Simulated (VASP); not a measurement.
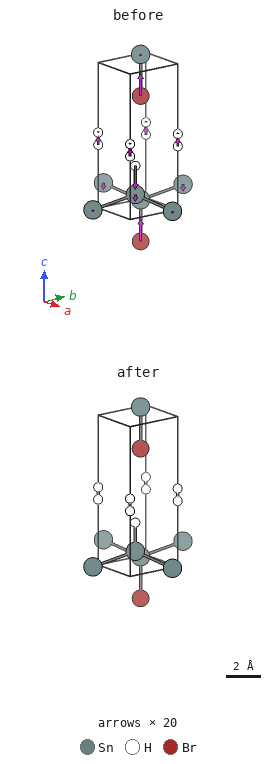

The structure of a crystal of Sn₂H₃Br (a generated structure, set up in P3m1) before (top) and after (bottom) a relaxation, at one scale. The purple arrows give the displacements (the part carried along by the change of the cell is left out), 20 times their true length.

A ball-and-stick model of the cell of the calculation, seen slightly off an axis.

The run lets cell and atoms move.

All numbers below come from Kohn-Sham DFT of a periodic cell, PBE, VASP PAW PBE potentials, recommended (VASP 6.6.1).

Input
```
SYSTEM = Sn2H3Br
PREC = Accurate ; ENCUT = 520
EDIFF = 1E-7 ; ISMEAR = 0
SIGMA = 0.1 ; LREAL = .False.
LASPH = .True. ; NELM = 120
ALGO = Normal ; ISIF = 3
LWAVE = .False. ; LCHARG = .False.
GGA = PE ; IBRION = 2
NSW = 60 ; EDIFFG = -0.005
POTIM = 0.3 ; KPAR = 4
```

Run as
```bash
cat potpaw_PBE.64/Sn_d/POTCAR potpaw_PBE.64/H/POTCAR potpaw_PBE.64/Br/POTCAR > POTCAR
mpirun -np 4 vasp_std > vasp.out
```

### Summarise the run.

The energy falls by 0.2 meV per atom in 45 geometry steps. The largest force component goes from 0.013 to 0.0047 eV/Å. Pressure: 0.03 GPa at the start and 0.00 GPa at the end. The largest move relative to the cell is that of an H atom, 0.074 Å along −c. By element the largest moves are H 0.074 Å, Br 0.070 Å, Sn 0.023 Å. The drawn cell changes as follows: a = b 4.804 → 4.799 Å (−0.1 %), c 8.827 → 9.092 Å (+3.0 %); the volume changes by +2.8 %. The space group stays P3m1 (No. 156).

Limits of the set-up: without a dispersion correction the spacing of layers or molecules that only dispersion holds together is unreliable.

The PBE cell relaxation behind this (6 atoms in its input) took 13 min of wall time on 4 MPI ranks of Intel Xeon Platinum 8559C (Emerald Rapids). The host was shared with other jobs, which can slow a run.
